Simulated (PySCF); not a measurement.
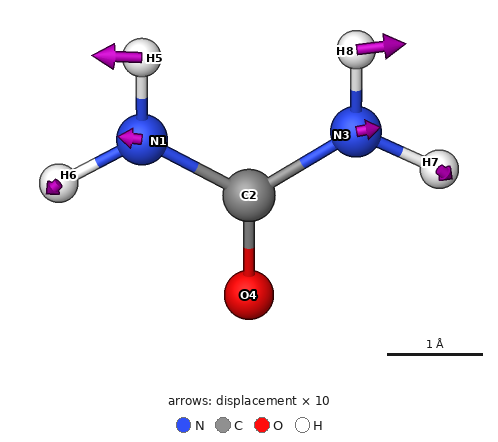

This is a relaxation of CH4N2O. The starting structure is drawn; purple arrows show the displacements, magnified 10 times. The two geometries are superimposed by the best rigid fit.

The picture is a ball-and-stick view, seen at a tilt.

The start comes from MMFF94s.

Method: PBE0-D3(BJ)/def2-SVP geometry optimisation, gas phase in PySCF 2.14.0, density-fitted response routines. 

Q: Which element moves most?

A: Hydrogen: up to 0.054 Å, against 0.027 Å for nitrogen.

Q: What happened in the run?

A: The largest moves after the best rigid fit, 0.054 Å, are those of H5 and H8. Largest moves by element: H 0.054 Å, N 0.027 Å, O 0.007 Å, C 0.001 Å. Near-neighbour distances that change, for instance: C2–N3 1.346 → 1.371 Å, C2–O4 1.220 → 1.215 Å. Over 5 geometry steps the energy falls by 0.035 eV. The largest force component goes from 1.1 to 0.012 eV/Å.

The PBE0-D3(BJ)/def2-SVP geometry optimisation behind this (8 atoms in its input) took 16 s of wall time on one thread (processor not recorded).
